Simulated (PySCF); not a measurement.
**Run report: Yb⁺, atomic calculation**

System: Yb⁺, configuration 1s2 2s2 2p6 3s2 3p6 3d10 4s2 4p6 4d10 4f14 5s2 5p6 6s1, multiplicity 2.
Method: unrestricted MN15, ANO-RCC-VTZP, spin-free X2C-1e, Gaussian nucleus (PySCF).

## Input file
```python
from pyscf import gto, scf, dft, mp, cc
import basis_set_exchange as bse
mol = gto.M(atom="Yb 0 0 0", charge=1, spin=1, symmetry="D2h",
            basis=gto.basis.parse(bse.get_basis("ANO-RCC-VTZP", elements=["Yb"], fmt="nwchem")),
            nucmod="G")
mf = dft.UKS(mol, xc="MN15").sfx2c1e()
mf.irrep_nelec = {'Ag': (10, 9), 'B1g': (2, 2), 'B2g': (2, 2), 'B3g': (2, 2), 'Au': (1, 1), 'B1u': (6, 6), 'B2u': (6, 6), 'B3u': (6, 6)}
mf.kernel()
```

The script is an equivalent of what the driver set up; the driver started from orbitals of its own, so the log can be shorter than this script's would be, and it computed the properties (radii, ⟨L²⟩, response) afterwards. It held the occupations shell by shell, which the script's counts by irreducible representation don't always enforce.

## Log (extracts)
```
damping factor = 0
level_shift factor = 0
DIIS = <class 'pyscf.scf.diis.CDIIS'>
diis_start_cycle = 1
diis_space = 10
diis_damp = 0
SCF conv_tol = 1e-09
SCF conv_tol_grad = None
number electrons alpha = 35  beta = 34
XC functionals = MN15
    H. S. Yu, X. He, S. L. Li, and D. G. Truhlar.,  Chem. Sci. 7, 5032-5051 (2016)
    H. S. Yu, X. He, S. L. Li, and D. G. Truhlar.,  Chem. Sci. 7, 5032-5051 (2016)
cycle= 1 E= -14069.0051784851  delta_E= 0.0483  |g|= 1.32  |ddm|= 0.353
cycle= 2 E= -14068.4082084575  delta_E= 0.597  |g|= 3.16  |ddm|= 0.601
cycle= 3 E= -14069.1390569493  delta_E= -0.731  |g|= 0.0871  |ddm|= 0.399
cycle= 4 E= -14069.1399399029  delta_E= -0.000883  |g|= 0.024  |ddm|= 0.0223
cycle= 5 E= -14069.1399912251  delta_E= -5.13e-05  |g|= 0.000516  |ddm|= 0.00444
cycle= 6 E= -14069.1399913087  delta_E= -8.36e-08  |g|= 3.33e-05  |ddm|= 0.000621
cycle= 7 E= -14069.1399913101  delta_E= -1.45e-09  |g|= 1.77e-05  |ddm|= 0.000103
cycle= 8 E= -14069.1399913101  delta_E= -3.09e-11  |g|= 3.07e-07  |ddm|= 4.8e-06
converged SCF energy = -14069.1399913101  <S^2> = 0.75028642  2S+1 = 2.0002864
```

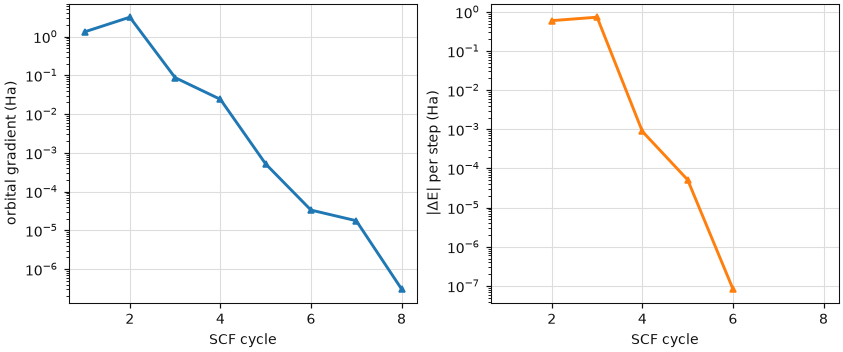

Fig. 1: Convergence: orbital gradient and change of the energy from step to step (the smallest changes aren't drawn) against the SCF cycle. The residual comes down, with one marked jump up, by a factor of about 2, at step 2. It goes from 1.3 to 3.1×10⁻⁷ in 8 steps.

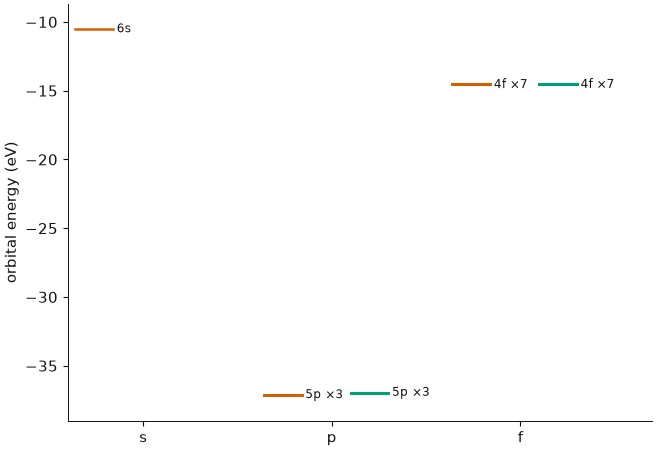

Fig. 2: Orbital energies of the mean field, from the top down to −37.1 eV, by angular momentum, α spin at the left of each column and β at the right; ×n counts the orbitals under one label. The highest filled orbital is 6s α at −10.5 eV, the lowest empty one s β at −6.37 eV.

## Key numbers

| quantity | value |
| --- | --- |
| outcome | converged |
| total energy | −14069.1400 hartree |
| ⟨S²⟩ | 0.750 |
| SCF iterations | 8 |
| hardware | 1 CPU thread, shared host |
| CPU time | 14 s (integrals apart) |
